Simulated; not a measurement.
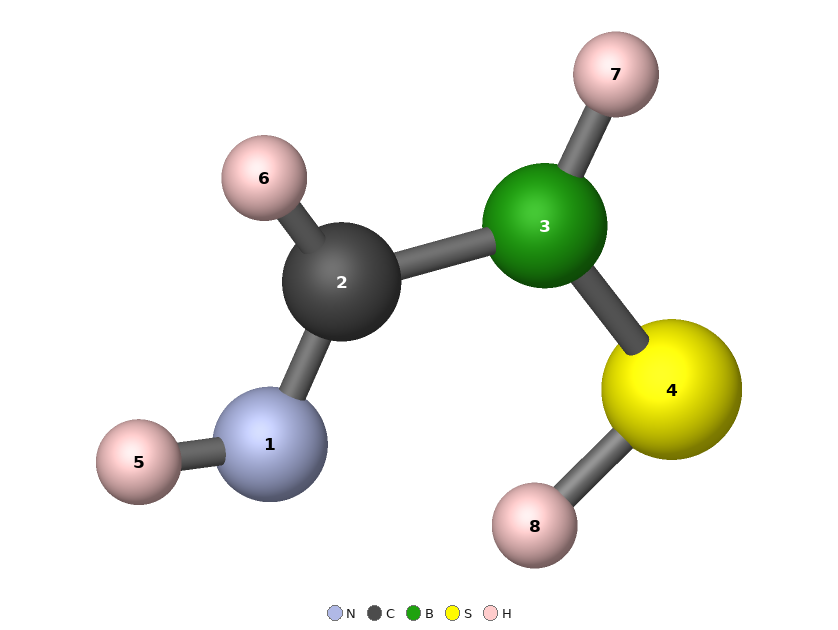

Atoms carry their numbers in the input. The computed structure is the end point of a PBE0-D4/def2-TZVP optimisation. No frequency run is at hand to confirm it as a minimum.

Which atoms are bonded, and how long are the bonds?

```csv
bond,length (Å)
N1–C2,1.272
N1–H5,1.021
C2–B3,1.581
C2–H6,1.099
B3–S4,1.760
B3–H7,1.193
S4–H8,1.354
```

Run time: the PBE0-D4/def2-TZVP run behind this (8 atoms in its input) needed 28 s on 2 threads of Arm Neoverse V1. The host was shared, and the program was a development build.
